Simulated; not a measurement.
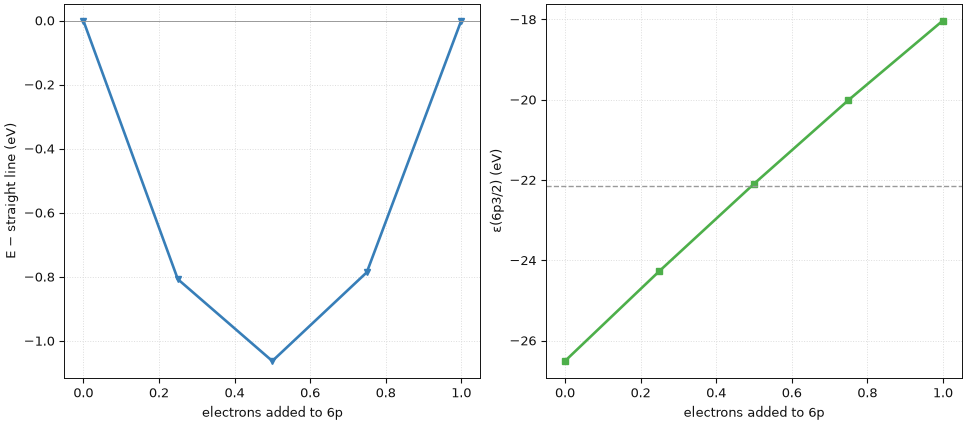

Level of theory: Dirac Kohn-Sham, BLYP, spin-unpolarised, spherical densities, finite nucleus. Computed with the in-house radial solver. The occupation of the 6p shell is varied from Ac⁺ ([Xe] 4f14 5d10 6s2 6p5 6d1 7s2 (6p1/2: 2, 6p3/2: 3, 6d3/2: 1)) to Ac ([Rn] 6d1 7s2 (6d3/2: 1)), with spherical fractional occupations. The plot shows the total energy less the straight line between the end points, and the eigenvalue of 6p3/2 (the dashed line is minus the energy to take the whole electron out).

Q: Describe the curve.

A: The curve is convex (below the straight line), with the largest deviation among the points computed, −1.06 eV, at 0.5. The end points differ by 22.2 eV, the energy to take the electron out. The eigenvalue, which is the slope of the energy (Janak's theorem), moves from −26.5 eV at 0 to −18.0 eV at 1; for a straight line it would stay constant, and a parabola would sag by an eighth of this change, scaled to a whole electron, 1.06 eV. Convexity is the mark of the delocalisation error, which puts fractional charges too low; for p, d and f shells the spherical spreading of the fraction adds to it. The shell lies under occupied ones, so the straight line is a guide here rather than an exact condition.

Run times: 5 timed runs behind this took 0.14 to 0.15 s of wall time each (median 0.14 s), on one thread (processor not recorded).
